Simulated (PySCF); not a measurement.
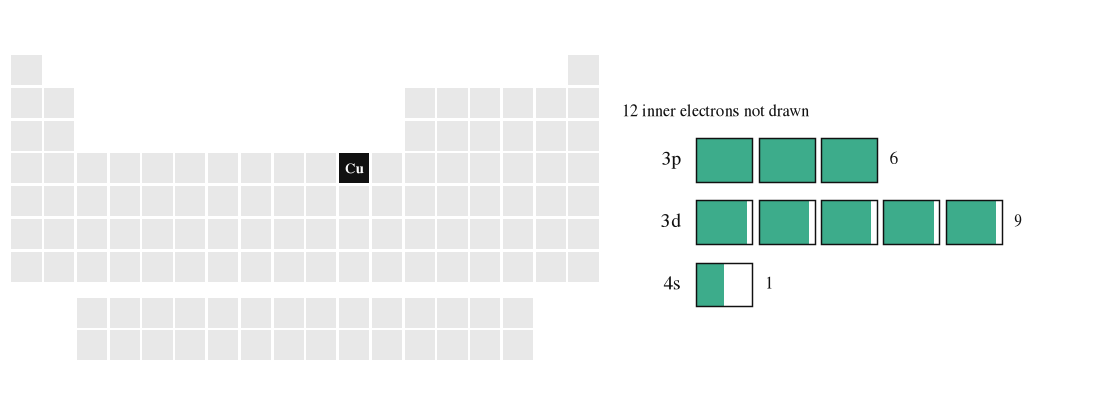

Figure 1. Left, the place of copper in the periodic table; right, the outer shells of the nominal configuration: a box for each of the 2l + 1 orbitals, shaded by the share of the shell that is filled, with the electron count at the right.

## Atomic calculation for Cu⁺

Cu⁺, configuration 1s2 2s2 2p6 3s2 3p6 3d9 4s1, multiplicity 3. Computed at this level: unrestricted PBE0, aug-cc-pVTZ-PP with ECP10, scalar-relativistic core potential (PySCF).

### The input
```python
from pyscf import gto, scf, dft, mp, cc
mol = gto.M(atom="Cu 0 0 0", charge=1, spin=2, symmetry="D2h",
            basis="aug-cc-pVTZ-PP",
            ecp="aug-cc-pVTZ-PP")
mf = dft.UKS(mol, xc="PBE0")
mf.irrep_nelec = {'Ag': (4, 2), 'B1g': (1, 1), 'B2g': (1, 1), 'B3g': (1, 1), 'B1u': (1, 1), 'B2u': (1, 1), 'B3u': (1, 1)}
mf.kernel()
```

The script is an equivalent of what the driver set up; the driver started from orbitals of its own, so the log can be shorter than this script's would be, and it computed the properties (radii, ⟨L²⟩, response) afterwards. It held the occupations shell by shell, which the script's counts by irreducible representation don't always enforce.

Hardware: 1 CPU thread, shared host.

### Log (extracts)
```
damping factor = 0
level_shift factor = 0
DIIS = <class 'pyscf.scf.diis.CDIIS'>
diis_start_cycle = 1
diis_space = 10
diis_damp = 0
SCF conv_tol = 1e-09
SCF conv_tol_grad = None
number electrons alpha = 10  beta = 8
XC functionals = PBE0
    C. Adamo and V. Barone.,  J. Chem. Phys. 110, 6158 (1999)
    M. Ernzerhof and G. E. Scuseria.,  J. Chem. Phys. 110, 5029 (1999)
cycle= 1 E= -196.862573398568  delta_E= -0.0133  |g|= 0.091  |ddm|= 0.279
cycle= 2 E= -196.860520803428  delta_E= 0.00205  |g|= 0.161  |ddm|= 0.0854
cycle= 3 E= -196.864001431811  delta_E= -0.00348  |g|= 0.00699  |ddm|= 0.0473
cycle= 4 E= -196.864010831763  delta_E= -9.4e-06  |g|= 0.000876  |ddm|= 0.00342
cycle= 5 E= -196.864010985502  delta_E= -1.54e-07  |g|= 5.25e-05  |ddm|= 0.000626
cycle= 6 E= -196.864010986828  delta_E= -1.33e-09  |g|= 3.61e-06  |ddm|= 6.01e-05
cycle= 7 E= -196.864010986834  delta_E= -6.91e-12  |g|= 1.12e-06  |ddm|= 5.75e-06
converged SCF energy = -196.864010986834  <S^2> = 2.0003919  2S+1 = 3.0002612
```

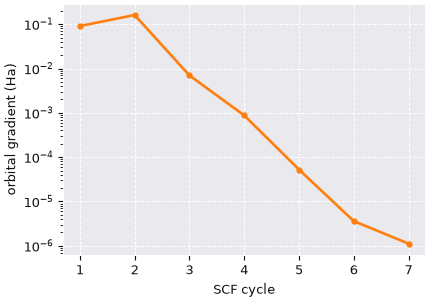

Figure 2. Convergence: orbital gradient against the SCF cycle. The residual falls almost steadily, with no more than small rises or pauses. It goes from 0.091 to 1.1×10⁻⁶ in 7 steps.

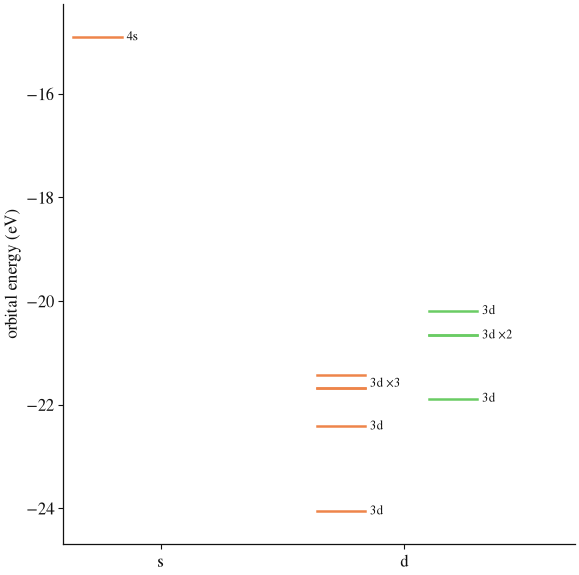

Figure 3. Orbital energies of the mean field, from the top down to −24.1 eV, by angular momentum, α spin at the left of each column and β at the right; ×n counts the orbitals under one label. The highest filled orbital is 4s α at −14.9 eV, the lowest empty one d β at −13.8 eV.

### Results in brief

- outcome: converged
- total energy (valence electrons, under a core potential): −196.864011 hartree
- ⟨S²⟩: 2.000
- ⟨L²⟩: 6.01
- SCF iterations: 7
- CPU time: 2 s (integrals apart)

### Notes

This is not the ground configuration of the species.
